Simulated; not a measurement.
**TaNH₄Cl₃OF: nudged elastic band (part 1 of 2)**

- system: TaNH₄Cl₃OF
- method: RKS PBE/def2-SVP

It belongs to a series of runs on one base structure; here: band between the two ends.

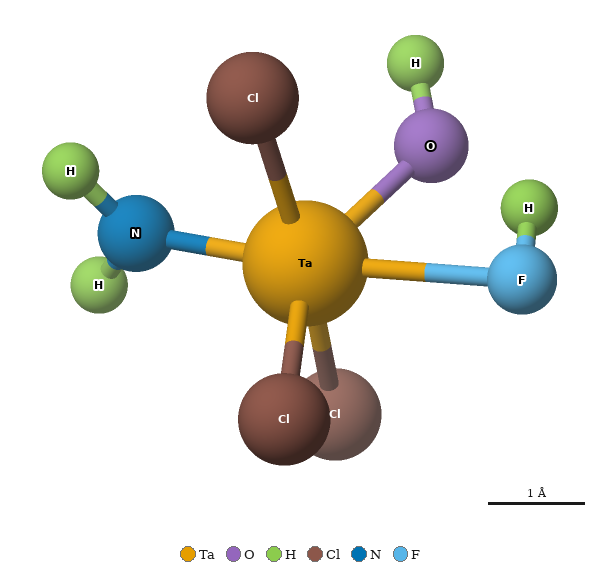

*The input geometry (ball-and-stick view, seen at a tilt). Sticks mark near contacts.*

Bond lengths as drawn: Cl–Ta 2.34 to 2.37 Å, F–H 1.00 Å, F–Ta 2.39 Å, H–N 1.03 Å, H–O 0.97 Å, N–Ta 1.97 Å and O–Ta 2.00 Å.

Key numbers:

```tsv
quantity	value
outcome	converged
highest image above the start	0.006 eV
highest image above the end	0.657 eV
hardware	4 threads of Arm Neoverse V1, 24 GiB of memory available, shared host
wall time	4.9 min (CPU time 19 min)
peak memory	0.24 GiB
```

Whether the highest image is a saddle point, and of what order, was not checked.

Input file:
```yaml
crystal:
  periodic: [false, false, false]
  atoms:
    - { symbol: Ta, position_ang: [-0.050838, -0.169448, -0.161679] }
    - { symbol: O, position_ang: [1.947542, -0.064694, -0.141743] }
    - { symbol: H, position_ang: [2.511477, 0.586466, 0.311479] }
    - { symbol: Cl, position_ang: [-0.009972, -0.366529, 2.200357] }
    - { symbol: Cl, position_ang: [-0.091397, 0.367506, -2.454489] }
    - { symbol: "N", position_ang: [-0.79256, 1.623996, 0.14925] }
    - { symbol: H, position_ang: [-1.03621, 1.991543, 1.075057] }
    - { symbol: H, position_ang: [-1.074353, 2.265367, -0.600201] }
    - { symbol: Cl, position_ang: [-1.839505, -1.663608, -0.343791] }
    - { symbol: F, position_ang: [1.155643, -2.188253, -0.558819] }
    - { symbol: H, position_ang: [1.914972, -1.560944, -0.40452] }
basis:
  gaussian: { orbitals: def2-SVP }
hamiltonian:
  xc: pbe
neb:
  order_check: false
  images: 7
  f_tol: 0.03
  max_iterations: 60
  final_atoms:
    - { symbol: Ta, position_ang: [-0.2788053, -0.48765585, -0.23757605] }
    - { symbol: O, position_ang: [1.98644427, 0.20637459, -0.21733459] }
    - { symbol: H, position_ang: [2.20279992, 0.31936148, 0.73306274] }
    - { symbol: Cl, position_ang: [0.18075692, -0.57225046, 2.10288005] }
    - { symbol: Cl, position_ang: [-0.1454613, 0.06404118, -2.51293548] }
    - { symbol: "N", position_ang: [-0.71855351, 1.43949577, 0.07268829] }
    - { symbol: H, position_ang: [-0.7695696, 1.88938814, 0.9940184] }
    - { symbol: H, position_ang: [-0.73977437, 2.15367697, -0.6642437] }
    - { symbol: Cl, position_ang: [-2.34865598, -1.50688961, -0.18739721] }
    - { symbol: F, position_ang: [0.80267874, -2.07251681, -0.5341093] }
    - { symbol: H, position_ang: [2.46293921, -0.61162338, -0.47815215] }
  initial_path:
    images:
      - { positions_ang: [[-0.050838, -0.169448, -0.161679], [1.947542, -0.064694, -0.141743], [2.511477, 0.586466, 0.311479], [-0.009972, -0.366529, 2.200357], [-0.091397, 0.367506, -2.454489], [-0.79256, 1.623996, 0.14925], [-1.03621, 1.991543, 1.075057], [-1.074353, 2.265367, -0.600201], [-1.839505, -1.663608, -0.343791], [1.155643, -2.188253, -0.558819], [1.914972, -1.560944, -0.40452]] }
      - { positions_ang: [[-0.03758567, -0.12769378, -0.1202949], [2.0534859, -0.04997442, -0.12122189], [2.56565661, 0.29906447, 0.40941476], [0.00957426, -0.29608405, 2.26816819], [-0.08451536, 0.29560124, -2.45683849], [-0.862695, 1.68516454, 0.13569982], [-1.17987126, 2.02583816, 1.04896625], [-1.07152089, 2.33071593, -0.63411239], [-1.6889653, -1.78232526, -0.26639926], [1.03497707, -2.09355895, -0.69849578], [1.89625864, -1.46534588, -0.49398532]] }
      - { positions_ang: [[-0.02433335, -0.08593956, -0.0789108], [2.15942981, -0.03525484, -0.10070078], [2.61983622, 0.01166293, 0.50735052], [0.02912052, -0.2256391, 2.33597938], [-0.07763372, 0.22369647, -2.45918798], [-0.93283, 1.74633308, 0.12214964], [-1.32353253, 2.06013333, 1.02287551], [-1.06868877, 2.39606486, -0.66802378], [-1.5384256, -1.90104252, -0.18900752], [0.91431113, -1.9988649, -0.83817255], [1.87754528, -1.36974775, -0.58345064]] }
      - { positions_ang: [[-0.01108102, -0.04418535, -0.0375267], [2.26537371, -0.02053526, -0.08017967], [2.67401584, -0.2757386, 0.60528628], [0.04866678, -0.15519415, 2.40379057], [-0.07075208, 0.15179171, -2.46153747], [-1.00296499, 1.80750162, 0.10859946], [-1.46719379, 2.09442849, 0.99678476], [-1.06585666, 2.46141379, -0.70193516], [-1.38788591, -2.01975978, -0.11161579], [0.7936452, -1.90417084, -0.97784933], [1.85883192, -1.27414963, -0.67291596]] }
      - { positions_ang: [[0.0021713, -0.00243113, 0.0038574], [2.37131762, -0.00581568, -0.05965856], [2.72819545, -0.56314013, 0.70322204], [0.06821304, -0.0847492, 2.47160176], [-0.06387043, 0.07988694, -2.46388696], [-1.07309999, 1.86867016, 0.09504928], [-1.61085505, 2.12872365, 0.97069402], [-1.06302454, 2.52676273, -0.73584655], [-1.23734621, -2.13847704, -0.03422405], [0.67297926, -1.80947679, -1.11752611], [1.84011856, -1.17855151, -0.76238128]] }
      - { positions_ang: [[-0.06807285, -0.12373731, -0.05650096], [2.27509928, 0.04723189, -0.09907756], [2.59684657, -0.34251473, 0.71068222], [0.09634901, -0.20662452, 2.37942133], [-0.08426815, 0.0759255, -2.47614909], [-0.98446337, 1.76137656, 0.08945903], [-1.40053369, 2.06888977, 0.97652511], [-0.982212, 2.43349129, -0.71794584], [-1.51517365, -1.98058019, -0.07251734], [0.70540413, -1.8752368, -0.97167191], [1.99582372, -1.03681947, -0.691324]] }
      - { positions_ang: [[-0.138317, -0.24504349, -0.11685932], [2.17888094, 0.10027945, -0.13849657], [2.46549768, -0.12188933, 0.71814239], [0.12448498, -0.32849983, 2.28724091], [-0.10466587, 0.07196406, -2.48841122], [-0.89582675, 1.65408297, 0.08386878], [-1.19021232, 2.00905589, 0.98235621], [-0.90139946, 2.34021985, -0.70004513], [-1.79300109, -1.82268333, -0.11081063], [0.737829, -1.9409968, -0.8258177], [2.15152889, -0.89508744, -0.62026672]] }
      - { positions_ang: [[-0.20856115, -0.36634967, -0.17721769], [2.0826626, 0.15332702, -0.17791558], [2.3341488, 0.09873608, 0.72560257], [0.15262095, -0.45037515, 2.19506048], [-0.12506359, 0.06800262, -2.50067335], [-0.80719013, 1.54678937, 0.07827853], [-0.97989096, 1.94922201, 0.9881873], [-0.82058691, 2.24694841, -0.68214441], [-2.07082854, -1.66478647, -0.14910392], [0.77025387, -2.00675681, -0.6799635], [2.30723405, -0.75335541, -0.54920943]] }
      - { positions_ang: [[-0.2788053, -0.48765585, -0.23757605], [1.98644427, 0.20637459, -0.21733459], [2.20279992, 0.31936148, 0.73306274], [0.18075692, -0.57225046, 2.10288005], [-0.1454613, 0.06404118, -2.51293548], [-0.71855351, 1.43949577, 0.07268829], [-0.7695696, 1.88938814, 0.9940184], [-0.73977437, 2.15367697, -0.6642437], [-2.34865598, -1.50688961, -0.18739721], [0.80267874, -2.07251681, -0.5341093], [2.46293921, -0.61162338, -0.47815215]] }
```

Launched with:
```bash
dft run input.yaml --threads 4 --pin off --max-ram 5120MiB --backend cpu --events-out ev --progress --plain --runs-dir out
```

The program's output:
```
Engine: dft, aarch64-unknown-linux-gnu
Functional definition: PBE
  parameter kappa = 0.804
  parameter beta = 0.06672455060314922
  exchange = pbe_x(kappa = kappa, mu = beta*pi^2/3)
  correlation = pbe_c(beta = beta)
1584 factors; their error is unknown
mean field evaluation 1: about -45394.6587 eV, gradient 8.7e1 eV
mean field evaluation 2: about -45166.2516 eV, gradient 2.8e2 eV
mean field evaluation 4: about -45406.3070 eV, gradient 3.6e1 eV
mean field evaluation 8: about -45409.2948 eV, gradient 1.3e0 eV
mean field evaluation 16: about -45409.2092 eV, gradient 2.8e-3 eV
mean field -45409.20918476 eV, -1668.7576580725 hartree, gradient 3.0e-5 eV, S^2 0.000000; 0 other end points of the search recorded, 0 dependent functions left out
the calculation of the forces begins
reference -45409.20925438 eV, -1668.7576606310 hartree; 46, 46 occupied and 102, 102 virtual orbitals, 1584 factors
1584 factors; their error is unknown
mean field evaluation 32: about -45409.9489 eV, gradient 3.1e-1 eV
mean field -45409.86044654 eV, -1668.7815915014 hartree, gradient 1.4e-5 eV, S^2 0.000000; 0 other end points of the search recorded, 0 dependent functions left out
[... from here on the field's lines of each further geometry are left out, up to the last ...]
NEB iter   1: max|band force component| = 1.864e1 eV/Å  barrier→ = 4.1379 eV  barrier← = 4.7892 eV  Δτ_max = 0.2000 Å  (306 SCF iters)
NEB iter   2: max|band force component| = 2.822e0 eV/Å  barrier→ = 2.0832 eV  barrier← = 2.7344 eV  Δτ_max = 0.1969 Å  (270 SCF iters)
NEB iter   3: max|band force component| = 2.380e0 eV/Å  barrier→ = 0.8230 eV  barrier← = 1.4743 eV  Δτ_max = 0.1923 Å  (269 SCF iters)
NEB iter   4: max|band force component| = 1.503e0 eV/Å  barrier→ = 0.4261 eV  barrier← = 1.0774 eV  Δτ_max = 0.2000 Å  (251 SCF iters)
NEB iter   5: max|band force component| = 1.223e0 eV/Å  barrier→ = 0.0358 eV  barrier← = 0.6871 eV  Δτ_max = 0.2000 Å  (244 SCF iters)
NEB iter   6: max|band force component| = 9.038e-1 eV/Å  barrier→ = 0.0150 eV  barrier← = 0.6663 eV  Δτ_max = 0.1970 Å  (255 SCF iters)
NEB iter   7: max|band force component| = 6.674e-1 eV/Å  barrier→ = 0.0062 eV  barrier← = 0.6574 eV  Δτ_max = 0.1954 Å  (248 SCF iters)
NEB iter   8: max|band force component| = 1.428e0 eV/Å  barrier→ = 0.0046 eV  barrier← = 0.6559 eV  Δτ_max = 0.0995 Å  (252 SCF iters)
NEB iter   9: max|band force component| = 4.388e-1 eV/Å  barrier→ = 0.0042 eV  barrier← = 0.6555 eV  CI = image 1  Δτ_max = 0.1032 Å  (232 SCF iters)
NEB iter  10: max|band force component| = 2.250e-1 eV/Å  barrier→ = 0.0071 eV  barrier← = 0.6583 eV  CI = image 1  Δτ_max = 0.0440 Å  (229 SCF iters)
NEB iter  11: max|band force component| = 1.993e-1 eV/Å  barrier→ = 0.0063 eV  barrier← = 0.6576 eV  CI = image 1  Δτ_max = 0.0284 Å  (230 SCF iters)
NEB iter  12: max|band force component| = 1.128e-1 eV/Å  barrier→ = 0.0059 eV  barrier← = 0.6572 eV  CI = image 1  Δτ_max = 0.0117 Å  (228 SCF iters)
NEB iter  13: max|band force component| = 7.575e-2 eV/Å  barrier→ = 0.0057 eV  barrier← = 0.6570 eV  CI = image 1  Δτ_max = 0.0109 Å  (236 SCF iters)
NEB iter  14: max|band force component| = 4.661e-2 eV/Å  barrier→ = 0.0056 eV  barrier← = 0.6568 eV  CI = image 1  Δτ_max = 0.0050 Å  (237 SCF iters)
the calculation of the forces begins
reference -45409.85111771 eV, -1668.7812486732 hartree; 46, 46 occupied and 102, 102 virtual orbitals, 1584 factors
1584 factors; their error is unknown
mean field evaluation 1088: about -45409.2899 eV, gradient 1.2e0 eV
mean field -45409.20360986 eV, -1668.7574531988 hartree, gradient 1.5e-5 eV, S^2 0.000000; 1 other end points of the search recorded, 0 dependent functions left out
the calculation of the forces begins
reference -45409.20367883 eV, -1668.7574557332 hartree; 46, 46 occupied and 102, 102 virtual orbitals, 1584 factors
NEB iter  15: max|band force component| = 2.386e-2 eV/Å  barrier→ = 0.0056 eV  barrier← = 0.6568 eV  CI = image 1  Δτ_max = 0.0000 Å  (486 SCF iters)
```
